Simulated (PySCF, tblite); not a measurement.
# H7OF5, a solvent cluster as drawn: NMR shifts, interaction energy, spin-spin couplings and core binding energies, part 2 of 4

tblite 0.8.0 and PySCF 2.14.0. Atoms count from 0, parts from 1.

## 5. Counterpoise and decomposition: wB97M-D3(BJ)/def2-SVPD

Job settings and geometry (Å):

```
{"job": {"kind": "inter", "xc": "wB97M-D3(BJ)", "basis": "def2-SVPD", "pairs": false}, "charge": 0, "multiplicity": 1, "parts": [{"atoms": "0-2", "charge": 0, "multiplicity": 1}, {"atoms": "3-4", "charge": 0, "multiplicity": 1}, {"atoms": "5-6", "charge": 0, "multiplicity": 1}, {"atoms": "7-8", "charge": 0, "multiplicity": 1}, {"atoms": "9-10", "charge": 0, "multiplicity": 1}, {"atoms": "11-12", "charge": 0, "multiplicity": 1}]}
O      0.552217     0.570743    -0.164871
H      1.365886     0.112273    -0.510893
H     -0.149591     0.577779    -0.871164
F      1.258670     2.854628    -0.227034
H      0.841991     1.592748    -0.072861
F      3.458028     2.276794    -0.970937
H      2.602108     2.644523    -0.664296
F     -1.140951     1.145499    -1.994939
H     -0.965089     2.093833    -2.029016
F      2.859058    -0.091170    -1.051141
H      3.234396     0.797793    -1.071842
F     -0.427048     3.475349    -1.804617
H      0.298236     3.357517    -1.155925
```

With the program's defaults for keys left out, this is: wB97M-D3(BJ)/def2-SVPD interaction energy, counterpoise and uncorrected, gas phase.

Standard output:

```text
part 1, own basis, geometry of the cluster
coarse grid: 10128 points
cycle   1  E = -76.3289138008  dE = -1.407e-01  |g| = 5.338e-01  |ddm| = 1.309e+00
cycle   2  E = -76.3244708997  dE =  4.443e-03  |g| = 5.896e-01  |ddm| = 6.174e-01
cycle   3  E = -76.3868879981  dE = -6.242e-02  |g| = 2.663e-02  |ddm| = 3.099e-01
cycle   4  E = -76.3870243625  dE = -1.364e-04  |g| = 4.738e-03  |ddm| = 2.052e-02
cycle   5  E = -76.3870321542  dE = -7.792e-06  |g| = 7.588e-04  |ddm| = 8.307e-03
final grid: 21952 points
cycle   6  E = -76.3870338050  dE = -1.632e-07  |g| = 5.871e-04  |ddm| = 1.439e-03
cycle   7  E = -76.3870338053  dE = -3.154e-10  |g| = 6.619e-04  |ddm| = 8.609e-04
cycle   8  E = -76.3870338818  dE = -7.652e-08  |g| = 3.046e-05  |ddm| = 3.322e-04
cycle   9  E = -76.3870338825  dE = -6.995e-10  |g| = 2.807e-06  |ddm| = 1.162e-04
converged SCF energy = -76.3870338825

part 2, own basis, geometry of the cluster
coarse grid: 7776 points
cycle   1  E = -100.2383095193  dE = -2.466e-01  |g| = 5.260e-01  |ddm| = 7.631e-01
cycle   2  E = -100.1898498436  dE =  4.846e-02  |g| = 8.382e-01  |ddm| = 7.193e-01
cycle   3  E = -100.3067919876  dE = -1.169e-01  |g| = 3.890e-02  |ddm| = 3.714e-01
cycle   4  E = -100.3070848248  dE = -2.928e-04  |g| = 1.444e-02  |ddm| = 2.646e-02
cycle   5  E = -100.3071352288  dE = -5.040e-05  |g| = 1.647e-03  |ddm| = 1.082e-02
cycle   6  E = -100.3071370598  dE = -1.831e-06  |g| = 2.778e-04  |ddm| = 2.440e-03
final grid: 16976 points
cycle   7  E = -100.3070977490  dE = -6.137e-08  |g| = 2.644e-04  |ddm| = 4.704e-04
cycle   8  E = -100.3070977494  dE = -4.531e-10  |g| = 3.192e-04  |ddm| = 2.827e-04
cycle   9  E = -100.3070977669  dE = -1.745e-08  |g| = 3.230e-05  |ddm| = 1.614e-04
cycle  10  E = -100.3070977675  dE = -6.597e-10  |g| = 2.558e-06  |ddm| = 5.306e-05
converged SCF energy = -100.3070977675

part 3, own basis, geometry of the cluster
coarse grid: 7776 points
cycle   1  E = -100.3507643312  dE = -1.517e-01  |g| = 4.183e-01  |ddm| = 9.099e-01
cycle   2  E = -100.3542349314  dE = -3.471e-03  |g| = 4.485e-01  |ddm| = 4.705e-01
cycle   3  E = -100.3846614665  dE = -3.043e-02  |g| = 2.599e-02  |ddm| = 2.169e-01
cycle   4  E = -100.3847555337  dE = -9.407e-05  |g| = 4.379e-03  |ddm| = 1.692e-02
cycle   5  E = -100.3847598856  dE = -4.352e-06  |g| = 4.385e-04  |ddm| = 6.137e-03
final grid: 16976 points
cycle   6  E = -100.3847008999  dE = -6.362e-08  |g| = 1.786e-04  |ddm| = 1.124e-03
cycle   7  E = -100.3847009038  dE = -3.846e-09  |g| = 1.791e-04  |ddm| = 3.612e-04
cycle   8  E = -100.3847009087  dE = -4.913e-09  |g| = 1.735e-05  |ddm| = 8.321e-05
cycle   9  E = -100.3847009089  dE = -1.800e-10  |g| = 2.382e-06  |ddm| = 5.660e-05
converged SCF energy = -100.3847009089

part 4, own basis, geometry of the cluster
coarse grid: 7776 points
cycle   1  E = -100.3529683012  dE = -1.413e-01  |g| = 4.157e-01  |ddm| = 9.213e-01
cycle   2  E = -100.3570447425  dE = -4.076e-03  |g| = 4.389e-01  |ddm| = 4.645e-01
cycle   3  E = -100.3860616207  dE = -2.902e-02  |g| = 2.605e-02  |ddm| = 2.132e-01
cycle   4  E = -100.3861560253  dE = -9.440e-05  |g| = 4.175e-03  |ddm| = 1.688e-02
cycle   5  E = -100.3861600172  dE = -3.992e-06  |g| = 4.137e-04  |ddm| = 6.062e-03
final grid: 16976 points
cycle   6  E = -100.3861410970  dE = -5.337e-08  |g| = 1.839e-04  |ddm| = 1.108e-03
cycle   7  E = -100.3861410998  dE = -2.854e-09  |g| = 1.877e-04  |ddm| = 3.671e-04
cycle   8  E = -100.3861411052  dE = -5.338e-09  |g| = 1.455e-05  |ddm| = 8.636e-05
cycle   9  E = -100.3861411053  dE = -1.241e-10  |g| = 1.739e-06  |ddm| = 5.629e-05
converged SCF energy = -100.3861411053

part 5, own basis, geometry of the cluster
coarse grid: 7776 points
cycle   1  E = -100.3529880422  dE = -1.414e-01  |g| = 4.157e-01  |ddm| = 9.212e-01
cycle   2  E = -100.3570611069  dE = -4.073e-03  |g| = 4.390e-01  |ddm| = 4.645e-01
cycle   3  E = -100.3860873731  dE = -2.903e-02  |g| = 2.605e-02  |ddm| = 2.133e-01
cycle   4  E = -100.3861817705  dE = -9.440e-05  |g| = 4.176e-03  |ddm| = 1.688e-02
cycle   5  E = -100.3861857641  dE = -3.994e-06  |g| = 4.138e-04  |ddm| = 6.063e-03
final grid: 16976 points
cycle   6  E = -100.3861336777  dE = -5.159e-08  |g| = 1.646e-04  |ddm| = 1.112e-03
cycle   7  E = -100.3861336805  dE = -2.821e-09  |g| = 1.651e-04  |ddm| = 3.492e-04
cycle   8  E = -100.3861336847  dE = -4.139e-09  |g| = 1.439e-05  |ddm| = 7.678e-05
cycle   9  E = -100.3861336848  dE = -1.153e-10  |g| = 1.909e-06  |ddm| = 5.413e-05
converged SCF energy = -100.3861336848

part 6, own basis, geometry of the cluster
coarse grid: 7776 points
cycle   1  E = -100.3508344334  dE = -1.513e-01  |g| = 4.182e-01  |ddm| = 9.103e-01
cycle   2  E = -100.3543281128  dE = -3.494e-03  |g| = 4.481e-01  |ddm| = 4.703e-01
cycle   3  E = -100.3847010677  dE = -3.037e-02  |g| = 2.600e-02  |ddm| = 2.168e-01
cycle   4  E = -100.3847951579  dE = -9.409e-05  |g| = 4.371e-03  |ddm| = 1.692e-02
cycle   5  E = -100.3847994948  dE = -4.337e-06  |g| = 4.376e-04  |ddm| = 6.134e-03
final grid: 16976 points
cycle   6  E = -100.3847625596  dE = -6.524e-08  |g| = 1.874e-04  |ddm| = 1.134e-03
cycle   7  E = -100.3847625635  dE = -3.861e-09  |g| = 1.894e-04  |ddm| = 3.697e-04
cycle   8  E = -100.3847625690  dE = -5.490e-09  |g| = 1.740e-05  |ddm| = 8.761e-05
cycle   9  E = -100.3847625692  dE = -1.861e-10  |g| = 2.246e-06  |ddm| = 5.767e-05
converged SCF energy = -100.3847625692

part 1, own basis, relaxed alone
coarse grid: 10128 points
cycle   1  E = -76.3318978414  dE = -8.606e-02  |g| = 5.364e-01  |ddm| = 1.352e+00
cycle   2  E = -76.3312810946  dE =  6.167e-04  |g| = 5.737e-01  |ddm| = 6.126e-01
cycle   3  E = -76.3895762047  dE = -5.830e-02  |g| = 2.656e-02  |ddm| = 3.046e-01
cycle   4  E = -76.3897100377  dE = -1.338e-04  |g| = 4.623e-03  |ddm| = 1.954e-02
cycle   5  E = -76.3897176763  dE = -7.639e-06  |g| = 7.115e-04  |ddm| = 7.993e-03
final grid: 21952 points
cycle   6  E = -76.3897291618  dE = -1.461e-07  |g| = 5.380e-04  |ddm| = 1.383e-03
cycle   7  E = -76.3897291669  dE = -5.131e-09  |g| = 5.863e-04  |ddm| = 7.949e-04
cycle   8  E = -76.3897292264  dE = -5.954e-08  |g| = 2.792e-05  |ddm| = 2.992e-04
cycle   9  E = -76.3897292271  dE = -6.735e-10  |g| = 2.846e-06  |ddm| = 1.149e-04
converged SCF energy = -76.3897292271

part 2, own basis, relaxed alone
coarse grid: 7776 points
cycle   1  E = -100.3567433334  dE = -1.078e-01  |g| = 4.096e-01  |ddm| = 9.580e-01
cycle   2  E = -100.3622313328  dE = -5.488e-03  |g| = 4.150e-01  |ddm| = 4.493e-01
cycle   3  E = -100.3878424853  dE = -2.561e-02  |g| = 2.595e-02  |ddm| = 2.040e-01
cycle   4  E = -100.3879366738  dE = -9.419e-05  |g| = 3.707e-03  |ddm| = 1.672e-02
cycle   5  E = -100.3879400225  dE = -3.349e-06  |g| = 3.670e-04  |ddm| = 5.868e-03
final grid: 16976 points
cycle   6  E = -100.3879297131  dE = -3.900e-08  |g| = 1.694e-04  |ddm| = 1.075e-03
cycle   7  E = -100.3879297150  dE = -1.828e-09  |g| = 1.710e-04  |ddm| = 3.518e-04
cycle   8  E = -100.3879297193  dE = -4.366e-09  |g| = 1.027e-05  |ddm| = 7.947e-05
cycle   9  E = -100.3879297194  dE = -5.585e-11  |g| = 1.074e-06  |ddm| = 5.321e-05
converged SCF energy = -100.3879297194

part 3, own basis, relaxed alone: E = -100.3879297194 (as before)

part 4, own basis, relaxed alone: E = -100.3879297194 (as before)

part 5, own basis, relaxed alone: E = -100.3879297194 (as before)

part 6, own basis, relaxed alone: E = -100.3879297194 (as before)

cluster
final grid: 106832 points
cycle   1  E = -578.3831426580  dE = -2.759e-01  |g| = 2.178e-01  |ddm| = 1.663e+00
cycle   2  E = -578.4040744824  dE = -2.093e-02  |g| = 1.121e-01  |ddm| = 4.102e-01
cycle   3  E = -578.4068217181  dE = -2.747e-03  |g| = 5.990e-02  |ddm| = 1.466e-01
cycle   4  E = -578.4077400440  dE = -9.183e-04  |g| = 1.489e-02  |ddm| = 7.515e-02
cycle   5  E = -578.4077915466  dE = -5.150e-05  |g| = 5.855e-03  |ddm| = 1.982e-02
cycle   6  E = -578.4077980430  dE = -6.496e-06  |g| = 1.262e-03  |ddm| = 6.397e-03
cycle   7  E = -578.4077985639  dE = -5.210e-07  |g| = 2.668e-04  |ddm| = 3.574e-03
cycle   8  E = -578.4077985801  dE = -1.622e-08  |g| = 1.115e-04  |ddm| = 5.764e-04
cycle   9  E = -578.4077985831  dE = -2.993e-09  |g| = 1.524e-05  |ddm| = 2.710e-04
cycle  10  E = -578.4077985832  dE = -1.050e-10  |g| = 3.391e-06  |ddm| = 7.539e-05
converged SCF energy = -578.4077985832

part 1 in the basis of the cluster
final grid: 106832 points
cycle   1  E = -76.3883454178  dE = -1.315e-03  |g| = 6.743e-03  |ddm| = 5.683e-01
cycle   2  E = -76.3883628292  dE = -1.741e-05  |g| = 9.897e-04  |ddm| = 6.863e-02
cycle   3  E = -76.3883634155  dE = -5.863e-07  |g| = 1.037e-04  |ddm| = 1.284e-02
cycle   4  E = -76.3883634255  dE = -9.939e-09  |g| = 2.305e-05  |ddm| = 1.206e-03
cycle   5  E = -76.3883634258  dE = -3.759e-10  |g| = 9.668e-06  |ddm| = 1.305e-04
converged SCF energy = -76.3883634258

part 2 in the basis of the cluster
final grid: 106832 points
cycle   1  E = -100.3081614455  dE = -1.078e-03  |g| = 5.403e-03  |ddm| = 3.696e-01
cycle   2  E = -100.3081738942  dE = -1.245e-05  |g| = 1.669e-03  |ddm| = 5.659e-02
cycle   3  E = -100.3081741313  dE = -2.372e-07  |g| = 1.883e-03  |ddm| = 1.121e-02
cycle   4  E = -100.3081747261  dE = -5.948e-07  |g| = 8.545e-05  |ddm| = 1.689e-03
cycle   5  E = -100.3081747297  dE = -3.559e-09  |g| = 1.370e-05  |ddm| = 4.884e-04
cycle   6  E = -100.3081747298  dE = -9.831e-11  |g| = 2.922e-06  |ddm| = 4.482e-05
converged SCF energy = -100.3081747298

part 3 in the basis of the cluster
final grid: 106832 points
cycle   1  E = -100.3855295286  dE = -8.331e-04  |g| = 4.511e-03  |ddm| = 3.481e-01
cycle   2  E = -100.3855372210  dE = -7.692e-06  |g| = 9.451e-04  |ddm| = 3.212e-02
cycle   3  E = -100.3855374382  dE = -2.172e-07  |g| = 8.277e-04  |ddm| = 5.554e-03
cycle   4  E = -100.3855375459  dE = -1.077e-07  |g| = 6.125e-05  |ddm| = 6.762e-04
cycle   5  E = -100.3855375476  dE = -1.699e-09  |g| = 6.245e-06  |ddm| = 3.198e-04
cycle   6  E = -100.3855375476  dE = -3.342e-11  |g| = 1.532e-06  |ddm| = 2.728e-05
converged SCF energy = -100.3855375476

part 4 in the basis of the cluster
final grid: 106832 points
cycle   1  E = -100.3869438024  dE = -8.121e-04  |g| = 4.545e-03  |ddm| = 3.932e-01
cycle   2  E = -100.3869516322  dE = -7.830e-06  |g| = 9.499e-04  |ddm| = 3.866e-02
cycle   3  E = -100.3869518544  dE = -2.223e-07  |g| = 8.235e-04  |ddm| = 5.782e-03
cycle   4  E = -100.3869519609  dE = -1.065e-07  |g| = 6.036e-05  |ddm| = 6.755e-04
cycle   5  E = -100.3869519626  dE = -1.707e-09  |g| = 6.449e-06  |ddm| = 3.016e-04
cycle   6  E = -100.3869519627  dE = -3.376e-11  |g| = 1.563e-06  |ddm| = 3.289e-05
converged SCF energy = -100.3869519627

part 5 in the basis of the cluster
final grid: 106832 points
cycle   1  E = -100.3869399593  dE = -8.075e-04  |g| = 4.534e-03  |ddm| = 3.877e-01
cycle   2  E = -100.3869477449  dE = -7.786e-06  |g| = 9.526e-04  |ddm| = 3.825e-02
cycle   3  E = -100.3869479659  dE = -2.209e-07  |g| = 8.282e-04  |ddm| = 5.741e-03
cycle   4  E = -100.3869480735  dE = -1.077e-07  |g| = 6.002e-05  |ddm| = 6.812e-04
cycle   5  E = -100.3869480752  dE = -1.698e-09  |g| = 6.428e-06  |ddm| = 3.015e-04
cycle   6  E = -100.3869480753  dE = -3.399e-11  |g| = 1.551e-06  |ddm| = 3.310e-05
converged SCF energy = -100.3869480753

part 6 in the basis of the cluster
final grid: 106832 points
cycle   1  E = -100.3855838659  dE = -8.293e-04  |g| = 4.501e-03  |ddm| = 3.515e-01
cycle   2  E = -100.3855915250  dE = -7.659e-06  |g| = 9.385e-04  |ddm| = 3.239e-02
cycle   3  E = -100.3855917420  dE = -2.171e-07  |g| = 8.188e-04  |ddm| = 5.571e-03
cycle   4  E = -100.3855918474  dE = -1.054e-07  |g| = 6.144e-05  |ddm| = 6.700e-04
cycle   5  E = -100.3855918491  dE = -1.704e-09  |g| = 6.265e-06  |ddm| = 3.173e-04
cycle   6  E = -100.3855918491  dE = -3.358e-11  |g| = 1.534e-06  |ddm| = 2.725e-05
converged SCF energy = -100.3855918491

Interaction energy (kcal/mol)
  counterpoise     -109.447
  uncorrected      -113.048
  dispersion part    -5.136
  deformation        58.597
  binding           -50.850

Decomposition of the uncorrected value (kcal/mol)
  electrostatic    -146.265
  Pauli             226.973
  orbital          -188.621
  dispersion         -5.136

Charge of each part in the cluster: 0.169 -0.133 -0.018 -0.001 -0.001 -0.018
```

Wall time 40 s (1 thread of AMD EPYC 9R45, shared host); peak memory 0.79 GiB.

Contacts at this geometry (a selection, picked against the atoms' radii; other short pairs can be missing):

| atoms | distance (Å) | kind (by distance and angle) | angle (°) |
| --- | --- | --- | --- |
| O0···H4 | 1.07 | bonding distance | – |
| H12···F3 | 1.43 | hydrogen bond | 166 |
| H6···F3 | 1.43 | hydrogen bond | 166 |
| H10···F5 | 1.50 | hydrogen bond | 165 |
| H8···F11 | 1.50 | hydrogen bond | 165 |
| H1···F9 | 1.60 | hydrogen bond | 160 |
| H2···F7 | 1.60 | hydrogen bond | 159 |

The decomposition goes in steps from the parts' own densities: electrostatics between them unchanged, then the rise on making their orbitals orthogonal (called Pauli here; it holds the exchange-correlation between the parts too, so it can be small or negative at long range), then orbital relaxation, then the dispersion term. Charges of the parts share the cluster's density out in proportion to the parts' own densities.

The SCF energies in the log hold no dispersion term; the tabulated energies do.

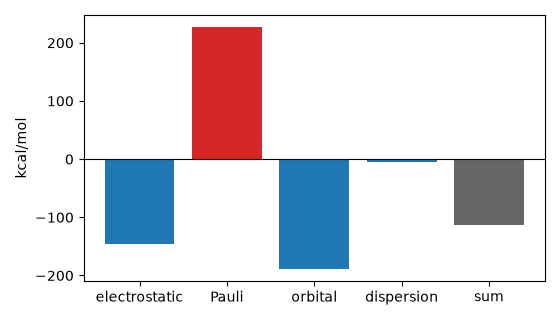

The terms of the uncorrected interaction energy.

The parts:

| part | SMILES | deformation (kcal/mol) | HOMO alone (eV) | charge in the cluster (e) |
| --- | --- | --- | --- | --- |
| 1 | O | 1.69 | -11.81 | 0.169 |
| 2 | F | 50.64 | -14.67 | -0.133 |
| 3 | F | 2.03 | -14.67 | -0.018 |
| 4 | F | 1.12 | -14.67 | -0.001 |
| 5 | F | 1.13 | -14.67 | -0.001 |
| 6 | F | 1.99 | -14.67 | -0.018 |

At this geometry H4 has moved to O0 of another part (1.07 Å), so this energy is mostly that of cutting a chemical bond between strained fragments, not an intermolecular interaction.

[end of part 2 of 4]
